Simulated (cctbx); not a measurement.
# Bonding in the diffraction of Mn₃SnN

Mn₃SnN in the cubic space group Pm3̄m, a = 3.881 Å. Static structure factors of the conventional cell, from a density by PBE in GPAW (a 550 eV cutoff and 6 × 6 × 6 k-points), are set against those of free spherical atoms at the same places. The geometry is the one relaxed with PBE. The run is spin-polarised and started ferromagnetic. The right panel gives the relative changes of the structure factors for X-rays and for electrons, without the weakest reflections.

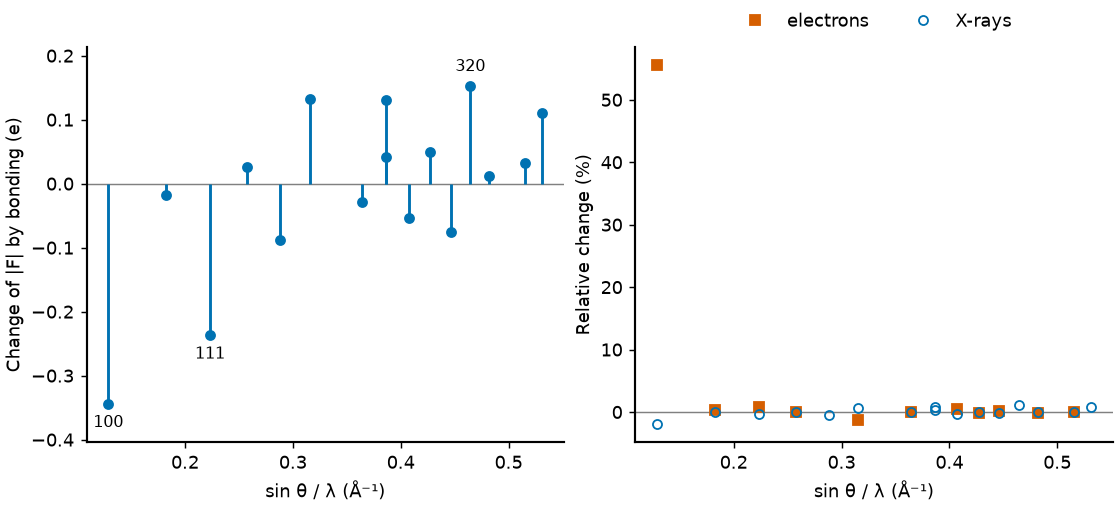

Among the reflections shown the largest change is on 100: |F| goes from 17.38 to 17.04 e, a change of −2.0 %. Electrons feel the nuclei and the electrons together, and at low angles the two nearly cancel, so the same change of density weighs more: for electrons the structure factor of 100 changes by 55.5 %, for X-rays by −2.0 %.

| reflection | d (Å) | free atoms (e) | crystal (e) | change (e) |
| --- | --- | --- | --- | --- |
| 100 | 3.881 | 17.38 | 17.04 | −0.344 |
| 110 | 2.744 | 26.62 | 26.61 | −0.018 |
| 111 | 2.241 | 89.21 | 88.97 | −0.237 |
| 200 | 1.940 | 91.83 | 91.85 | 0.026 |
| 210 | 1.736 | 15.95 | 15.86 | −0.088 |
| 211 | 1.585 | 21.76 | 21.89 | 0.133 |
| 220 | 1.372 | 76.03 | 76.00 | −0.028 |
| 221 | 1.294 | 14.75 | 14.79 | 0.042 |

Unless a measurement is named, the values are calculated.

Measured cost of this study's runs, whether or not they are used above (Mn3SnN), on shared hosts:

| program | run | level | atoms | k-mesh | cutoff | hardware | wall time |
| --- | --- | --- | --- | --- | --- | --- | --- |
| GPAW | SCF and density | PBE, spin-polarised | 5 | 6×6×6 | 550 eV | 4 MPI ranks of Intel Xeon Platinum 8488C (Sapphire Rapids) | 33 s |
| cctbx | structure factors | – | – | – | – | 1 thread of Intel Xeon Platinum 8488C (Sapphire Rapids) | 0.28 s |

Each time is that of one step. Some steps read the files of earlier runs, which need not all be listed here.
